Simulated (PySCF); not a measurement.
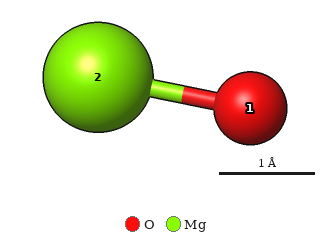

Fig. 1: The structure as given in the input (ball-and-stick view, seen at an oblique angle; atoms are numbered from 1 in the order of the input). Sticks mark near contacts. Bond lengths as drawn: Mg–O 1.64 Å.

Single-point calculation, with input and output: MgO (charge −1)

The run: single-point calculation of MgO (magnesium oxide), charge −1, multiplicity 2. Method and program: B3LYP/aug-cc-pVTZ, UKS (PySCF 2.14.0).

The geometry is that of the parent species in another charge or spin state. The geometry comes from this level: GFN2-xTB.

### Input file (run.py)
```python
from pyscf import gto, dft

mol = gto.M(
    atom='''
O      0.000000     0.000000     0.000000
Mg     0.000000     0.000000     1.641970
''',
    max_memory=1860,
    verbose=3,
    basis='aug-cc-pvtz',
    charge=-1,
    spin=1,
)

mf = dft.UKS(mol, xc='b3lyp')
mf.grids.level = 5
mf.conv_tol = 1e-10
mf.kernel()
if not mf.converged:
    mf = mf.newton().run(mf.mo_coeff, mf.mo_occ)

e_final = mf.e_tot
print(f'total energy: {e_final:.8f} hartree')
```

Hardware: 1 thread of Arm Neoverse V1, 24 GiB of memory available, shared host.

Command:
```bash
OMP_NUM_THREADS=1 python run.py
```

### What the program printed
```
WARN: HOMO -0.154555503739942 >= LUMO -0.154555503739942

converged SCF energy = -275.334996362112  <S^2> = 0.75862758  2S+1 = 2.0086091
total energy: -275.33499636 hartree
```

### Results in brief

| quantity | value |
| --- | --- |
| outcome | converged |
| total energy | −275.334996 hartree |
| basis functions | 96 |
| ⟨S²⟩ | 0.759 |
| wall time | 25 s |
| peak memory | 0.45 GiB |

### Remarks

Further notes kept with the run: dipole of an ion depends on the origin.
